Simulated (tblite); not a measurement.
# Run report: C₃H₇BrF₂Si, geometry relaxation (part 1 of 3)

C₃H₇BrF₂Si, SMILES FC[SiH](CF)CBr, computed with GFN2-xTB geometry optimisation, gas phase (tblite 0.8.0).

It belongs to a series of runs on one base structure; here: H on Si replaced by CH2F.

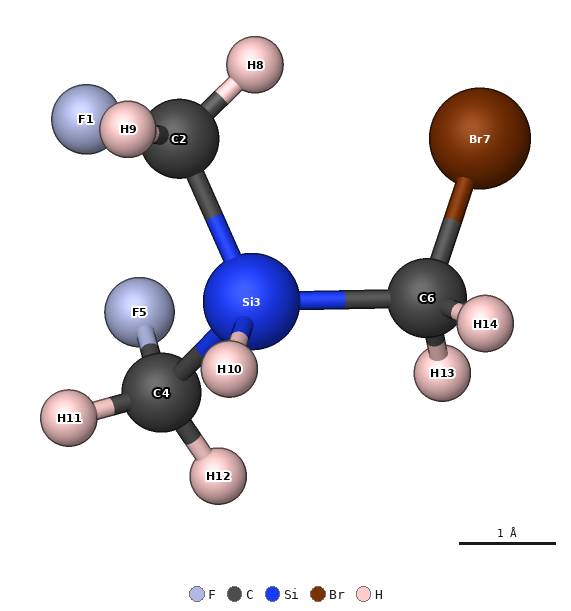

The starting structure (ball-and-stick view, seen at a tilt; atoms are numbered from 1 in the order of the input).

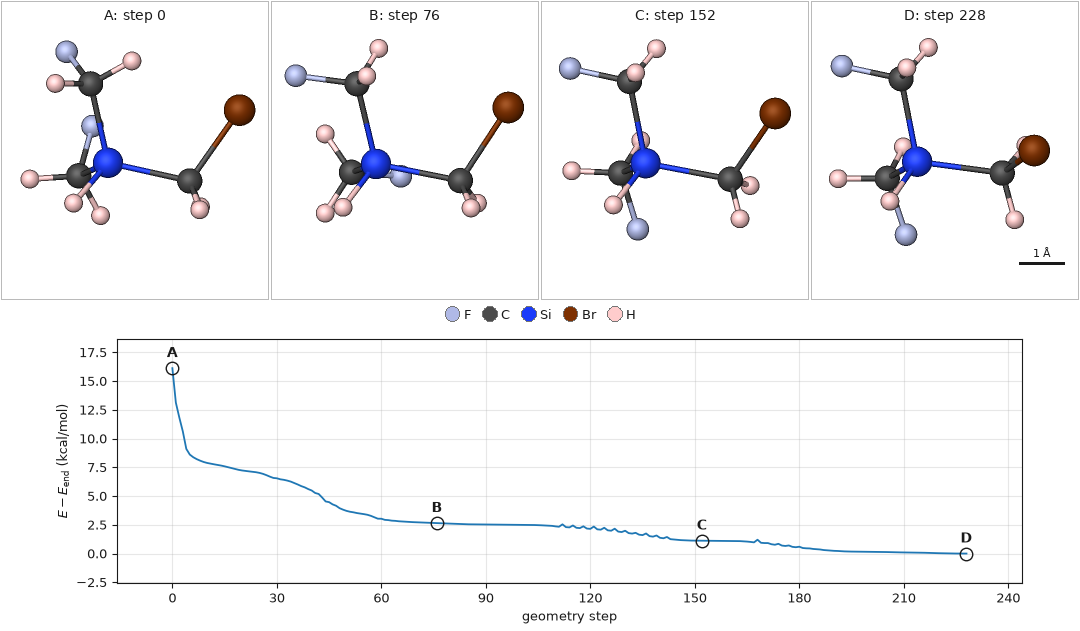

Frames of the relaxation (ball-and-stick view, seen at a tilt) above the curves, on which the letters mark them (steps are counted from 0).

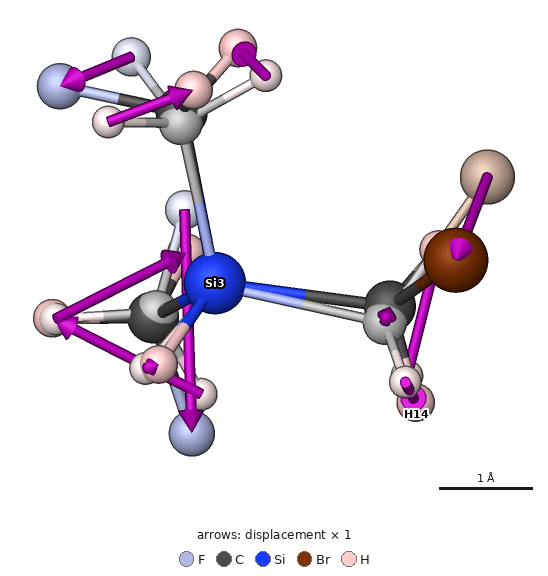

Start (faint) and end (solid) with the displacements as pink arrows, at true length (ball-and-stick view, seen at a tilt). The two geometries are laid on each other by the best rigid fit. Over 228 geometry steps the energy falls by 16.1 kcal/mol. The largest force component goes from 1.4 to 0.007 eV/Å. F5 moves most after the best rigid fit: 2.44 Å. By element the largest moves are F 2.44 Å, Br 1.94 Å, H 1.85 Å, C 0.23 Å, Si 0.03 Å. Distances before and after: Si3–C4 1.853 → 1.918 Å, C2–Si3 1.860 → 1.920 Å, Si3–C6 1.866 → 1.910 Å, C6–H13 1.119 → 1.088 Å. Among the angles that change: Si3–C6–H13 105.6° → 114.2°, Si3–C4–H11 107.2° → 113.7°, Br7–C6–H14 112.6° → 106.3°. (Atoms are counted from 1 in the order of the input.)

The input and output of the run follow.

Input file:
```
{"job": {"kind": "relax", "xc": "GFN2-xTB", "basis": "xTB"}, "charge": 0, "multiplicity": 1}
F      1.451500     1.515000     1.197000
C      0.328600     1.660500     0.358200
Si    -0.041900     0.078400    -0.547800
C      1.335800    -1.112900    -0.205100
F      1.652900    -1.039100     1.145000
C     -1.700400    -0.650200    -0.100800
Br    -2.348000    -0.017600     1.601800
H     -0.541800     1.954200     0.977000
H      0.594300     2.449900    -0.365800
H      0.007600     0.356500    -1.999100
H      2.202300    -0.778200    -0.778300
H      1.021700    -2.161200    -0.418700
H     -1.521500    -1.746800     0.034300
H     -2.441900    -0.508900    -0.919800
```

The first line tells a small driver script what to run in tblite; the rest is the geometry in Å.

Command:
```bash
OMP_NUM_THREADS=1 python <driver script> task.json out
```

The program's output:
```
step      E/eV     max force
  0    -686.15750    1.607
  1    -686.28744    0.632
  2    -686.34402    0.565
  3    -686.39604    0.599
  4    -686.46196    0.503
  5    -686.48338    0.376
  6    -686.49347    0.264
  7    -686.50072    0.254
  8    -686.50653    0.280
  9    -686.51144    0.231
 10    -686.51509    0.127
 11    -686.51782    0.140
 12    -686.52022    0.118
 13    -686.52252    0.116
 14    -686.52491    0.118
 15    -686.52778    0.182
 16    -686.53118    0.189
 17    -686.53478    0.167
 18    -686.53815    0.158
 19    -686.54098    0.135
 20    -686.54335    0.130
 21    -686.54527    0.101
 22    -686.54678    0.103
 23    -686.54819    0.120
 24    -686.54996    0.121
 25    -686.55248    0.140
 26    -686.55613    0.199
 27    -686.56103    0.233
 28    -686.56665    0.201
 29    -686.57156    0.214
 30    -686.57288    0.243
 31    -686.57671    0.175
 32    -686.57864    0.120
 33    -686.58159    0.127
 34    -686.58540    0.241
 35    -686.59061    0.291
 36    -686.59625    0.205
 37    -686.60235    0.238
 38    -686.60702    0.331
 39    -686.61355    0.377
 40    -686.61890    0.302
 41    -686.62832    0.220
 42    -686.63199    0.210
 43    -686.64539    0.293
 44    -686.66019    0.256
 45    -686.66287    0.269
 46    -686.67125    0.201
 47    -686.67645    0.255
 48    -686.68559    0.204
 49    -686.69116    0.223
 50    -686.69581    0.225
 51    -686.69908    0.141
 52    -686.70123    0.122
 53    -686.70405    0.107
 54    -686.70601    0.132
 55    -686.70807    0.129
 56    -686.71051    0.158
 57    -686.71456    0.202
 58    -686.71979    0.212
 59    -686.72528    0.158
 60    -686.72541    0.362
 61    -686.72963    0.102
 62    -686.73062    0.089
 63    -686.73267    0.098
 64    -686.73345    0.086
 65    -686.73498    0.083
 66    -686.73587    0.095
 67    -686.73678    0.094
 68    -686.73753    0.077
 69    -686.73823    0.083
 70    -686.73871    0.096
 71    -686.73925    0.067
 72    -686.73966    0.057
 73    -686.74016    0.050
 74    -686.74053    0.053
 75    -686.74118    0.066
 76    -686.74181    0.051
 77    -686.74246    0.037
 78    -686.74299    0.060
 79    -686.74344    0.069
 80    -686.74388    0.092
 81    -686.74443    0.081
 82    -686.74504    0.067
 83    -686.74567    0.063
 84    -686.74618    0.043
 85    -686.74642    0.041
 86    -686.74655    0.046
 87    -686.74669    0.027
 88    -686.74686    0.030
 89    -686.74705    0.027
 90    -686.74712    0.030
 91    -686.74729    0.034
 92    -686.74743    0.031
 93    -686.74758    0.024
 94    -686.74767    0.021
 95    -686.74772    0.019
 96    -686.74777    0.020
 97    -686.74785    0.021
 98    -686.74800    0.033
 99    -686.74823    0.042
100    -686.74847    0.033
101    -686.74866    0.034
102    -686.74880    0.036
103    -686.74894    0.037
104    -686.74916    0.039
105    -686.74955    0.066
106    -686.75021    0.069
107    -686.75102    0.095
108    -686.75205    0.072
109    -686.75233    0.259
110    -686.75424    0.072
111    -686.75565    0.077
112    -686.74655    0.654
113    -686.75712    0.077
114    -686.75812    0.047
115    -686.75085    0.606
116    -686.75959    0.048
117    -686.76079    0.054
118    -686.75400    0.622
119    -686.76245    0.060
120    -686.76364    0.065
121    -686.75489    0.662
122    -686.76544    0.069
123    -686.76666    0.082
124    -686.75949    0.711
125    -686.76916    0.097
126    -686.77064    0.107
127    -686.76294    0.623
128    -686.77392    0.130
129    -686.77568    0.116
130    -686.77064    0.673
131    -686.77966    0.071
132    -686.78148    0.089
133    -686.77856    0.474
134    -686.78552    0.096
135    -686.78722    0.083
136    -686.78098    0.600
137    -686.79111    0.083
138    -686.79297    0.074
139    -686.78861    0.560
140    -686.79727    0.089
141    -686.79913    0.082
142    -686.79427    0.505
143    -686.80251    0.072
144    -686.80372    0.067
145    -686.80519    0.137
146    -686.80612    0.083
147    -686.80676    0.064
148    -686.80751    0.047
149    -686.80785    0.022
150    -686.80799    0.019
151    -686.80806    0.022
152    -686.80811    0.028
153    -686.80821    0.028
154    -686.80837    0.028
155    -686.80855    0.025
156    -686.80868    0.019
157    -686.80877    0.020
158    -686.80886    0.023
159    -686.80897    0.025
160    -686.80910    0.028
161    -686.80927    0.029
162    -686.80948    0.034
163    -686.80986    0.043
164    -686.81054    0.066
165    -686.81159    0.087
166    -686.81286    0.105
167    -686.81456    0.096
168    -686.80457    0.488
169    -686.81615    0.088
170    -686.81718    0.068
171    -686.81720    0.407
172    -686.82163    0.061
173    -686.82353    0.070
174    -686.82002    0.480
175    -686.82663    0.068
176    -686.82815    0.083
177    -686.82623    0.436
178    -686.83141    0.069
179    -686.83291    0.077
180    -686.83097    0.383
181    -686.83585    0.062
182    -686.83698    0.072
183    -686.83742    0.254
184    -686.83942    0.081
185    -686.84026    0.081
186    -686.84141    0.213
187    -686.84352    0.078
188    -686.84453    0.073
189    -686.84537    0.158
190    -686.84654    0.048
191    -686.84701    0.062
192    -686.84798    0.063
193    -686.84860    0.064
194    -686.84905    0.052
195    -686.84933    0.032
196    -686.84947    0.024
197    -686.84962    0.028
198    -686.84974    0.030
199    -686.84984    0.033
200    -686.84993    0.033
201    -686.85008    0.027
202    -686.85026    0.035
203    -686.85048    0.053
204    -686.85073    0.051
205    -686.85108    0.060
206    -686.85147    0.061
207    -686.85185    0.058
208    -686.85217    0.031
209    -686.85235    0.024
210    -686.85252    0.034
211    -686.85266    0.031
212    -686.85280    0.032
213    -686.85292    0.032
214    -686.85311    0.037
215    -686.85336    0.034
216    -686.85380    0.040
217    -686.85429    0.040
218    -686.85474    0.040
219    -686.85509    0.046
220    -686.85543    0.057
221    -686.85574    0.048
222    -686.85612    0.038
223    -686.85644    0.030
224    -686.85657    0.024
225    -686.85667    0.024
226    -686.85671    0.017
227    -686.85675    0.011
228    -686.85678    0.009
```

Trajectory as extended XYZ (Å, eV, eV/Å), 34 of the 229 frames kept, from step=0 to step=228:
```
14
Properties=species:S:1:pos:R:3:forces:R:3 step=0 energy=-686.15750
F     1.4515    1.5150    1.1970   -0.8950   0.3920  -0.5050
C     0.3286    1.6605    0.3582    0.5860   0.9660   0.7800
Si   -0.0419    0.0784   -0.5478   -0.1750   0.5300  -1.3950
C     1.3358   -1.1129   -0.2051    0.3380  -0.8710   0.5080
F     1.6529   -1.0391    1.1450    0.1050  -0.4480  -0.4110
C    -1.7004   -0.6502   -0.1008   -0.5250  -1.4160  -0.5480
Br   -2.3480   -0.0176    1.6018   -0.4130   0.0690   0.1170
H    -0.5418    1.9542    0.9770    0.6650   0.2570  -0.0670
H     0.5943    2.4499   -0.3658   -0.1540  -0.0200   0.4730
H     0.0076    0.3565   -1.9991   -0.1550  -0.0680   0.0130
H     2.2023   -0.7782   -0.7783    0.2190  -0.5340   0.1690
H     1.0217   -2.1612   -0.4187    0.6700   0.5140   0.0840
H    -1.5215   -1.7468    0.0343   -0.5250   0.6900  -0.1290
H    -2.4419   -0.5089   -0.9198    0.2580  -0.0610   0.9110
14
Properties=species:S:1:pos:R:3:forces:R:3 step=7 energy=-686.50072
F     1.4235    1.5733    1.1939   -0.0640   0.0350  -0.1660
C     0.3322    1.7184    0.3621    0.0600   0.1640   0.0850
Si   -0.0356    0.1063   -0.6186    0.0220   0.0080   0.0080
C     1.3621   -1.1331   -0.1974    0.1400  -0.1720   0.0030
F     1.6798   -1.1210    1.1410   -0.0630  -0.0260  -0.0590
C    -1.7031   -0.7016   -0.1104   -0.0910  -0.1080  -0.0750
Br   -2.4132   -0.0248    1.5830   -0.0270  -0.0020   0.0410
H    -0.4898    2.0383    1.0115    0.0030   0.0000  -0.0810
H     0.5839    2.5369   -0.3209   -0.0440   0.0330   0.0570
H    -0.0270    0.3603   -2.0783   -0.0590  -0.0600   0.2400
H     2.2718   -0.8803   -0.7434    0.1330   0.0160   0.0370
H     1.1099   -2.1718   -0.4294   -0.0530  -0.0170  -0.0790
H    -1.6042   -1.7813    0.0249   -0.0210   0.1410  -0.0170
H    -2.4911   -0.5201   -0.8399    0.0660  -0.0110   0.0050
14
Properties=species:S:1:pos:R:3:forces:R:3 step=14 energy=-686.52491
F     1.4334    1.6068    1.1630    0.0280   0.0490   0.0100
C     0.3289    1.7440    0.3538    0.0400   0.0750   0.0750
Si   -0.0234    0.1036   -0.5839    0.0200  -0.0580  -0.0390
C     1.3842   -1.1511   -0.2101    0.0530  -0.0730   0.0760
F     1.6660   -1.1693    1.1357   -0.0220  -0.0730   0.0560
C    -1.7057   -0.6993   -0.1107   -0.0610  -0.0330   0.0780
Br   -2.4330   -0.0310    1.5868   -0.0080  -0.0110  -0.0400
H    -0.4929    2.0551    1.0039   -0.0260  -0.0170   0.0490
H     0.5611    2.5760   -0.3168   -0.0450  -0.0310  -0.0980
H    -0.0569    0.3413   -2.0289   -0.0070   0.0100  -0.1000
H     2.3212   -0.9045   -0.7159   -0.0340   0.0690  -0.0130
H     1.1186   -2.1810   -0.4708   -0.0310   0.0220  -0.0730
H    -1.6195   -1.7766    0.0223    0.0190   0.0260  -0.0010
H    -2.4827   -0.5143   -0.8506    0.0760   0.0450   0.0200
14
Properties=species:S:1:pos:R:3:forces:R:3 step=21 energy=-686.54527
F     1.4615    1.7059    1.1254    0.0520  -0.0020  -0.0230
C     0.3260    1.7674    0.3526   -0.0140  -0.0420  -0.0240
Si    0.0016    0.0984   -0.5528   -0.0080  -0.0630   0.0640
C     1.3990   -1.1785   -0.1970   -0.0540   0.0600  -0.0610
F     1.6349   -1.3086    1.1516   -0.0400  -0.0280  -0.0700
C    -1.6886   -0.6926   -0.0881   -0.0260   0.0460   0.0540
Br   -2.4729   -0.0363    1.5878    0.0500   0.0010  -0.0540
H    -0.4877    2.0569    1.0231   -0.0110  -0.0020   0.0190
H     0.4920    2.5767   -0.3641   -0.0270   0.0310  -0.0020
H    -0.0875    0.3153   -2.0043    0.0940   0.0080  -0.0190
H     2.3449   -0.8881   -0.6629   -0.0100   0.0110   0.0770
H     1.1263   -2.1738   -0.5648    0.0440   0.0070   0.0190
H    -1.6253   -1.7719    0.0272    0.0130   0.0010   0.0050
H    -2.4249   -0.4712   -0.8560   -0.0630  -0.0270   0.0140
14
Properties=species:S:1:pos:R:3:forces:R:3 step=28 energy=-686.56665
F     1.5244    1.8393    1.0045   -0.0380  -0.0620  -0.0730
C     0.3180    1.7900    0.3447   -0.1080  -0.0810  -0.0850
Si    0.0046    0.0872   -0.5141    0.2010  -0.0110   0.0000
C     1.3973   -1.2082   -0.1995    0.0030   0.0170   0.0520
F     1.5219   -1.5357    1.1298   -0.0620   0.0400   0.0970
C    -1.6981   -0.6780   -0.0590    0.1270   0.0440  -0.1120
Br   -2.4882   -0.0102    1.5889   -0.0080   0.0550   0.1750
H    -0.4560    2.0443    1.0754    0.0650  -0.0140   0.0610
H     0.3480    2.5828   -0.4101    0.0120   0.0230   0.0480
H     0.0102    0.2848   -1.9726   -0.0390   0.0140  -0.0170
H     2.3742   -0.8314   -0.5176   -0.0520  -0.0210   0.0060
H     1.1982   -2.1557   -0.7136    0.0160   0.0990  -0.0820
H    -1.6260   -1.7557    0.0481   -0.0430  -0.0690   0.0520
H    -2.4292   -0.4541   -0.8271   -0.0740  -0.0350  -0.1210
```

Cost: the GFN2-xTB geometry optimisation behind this (14 atoms in its input) took 1.7 s on one thread of Arm Neoverse V1, with a peak memory of 0.18 GiB. The host was shared with other jobs.
